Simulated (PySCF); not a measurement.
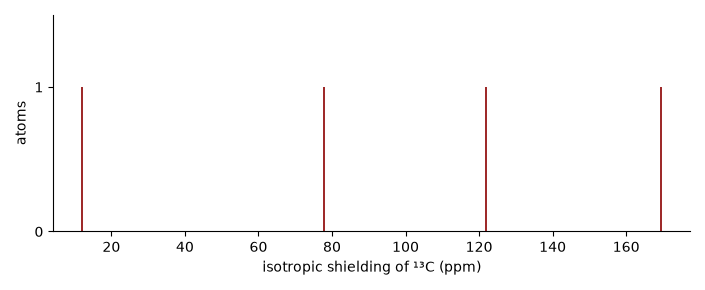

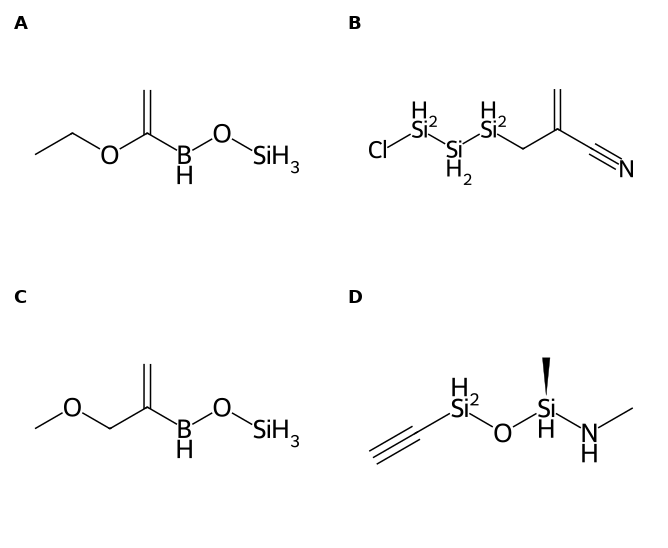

The sticks are computed shieldings of one of the molecules, for one fixed geometry (GFN2-xTB) with near-equal lines merged to their mean. Low shielding means a high chemical shift. Method: GIAO PBE0/pcSseg-1 NMR shielding, non-relativistic, gas phase (PySCF 2.14.0).

Which molecule gives this pattern?

Answer. A, `C=C(BO[SiH3])OCC`. Its 4 C atoms give lines at 12.0, 77.7, 121.8, 169.5 ppm.

The geometry is semi-empirical. Around B, Si such bond lengths and angles can be off by a tenth of an ångström or more and by several degrees, and values that hang on the shape move with them.

Cost: 4 timed runs behind this (PBE0/pcSseg-1 NMR shielding; inputs of 19 atoms) took 62 s to 1.7 min of wall time each, on one thread of Arm Neoverse N1. The hosts were shared with other jobs.
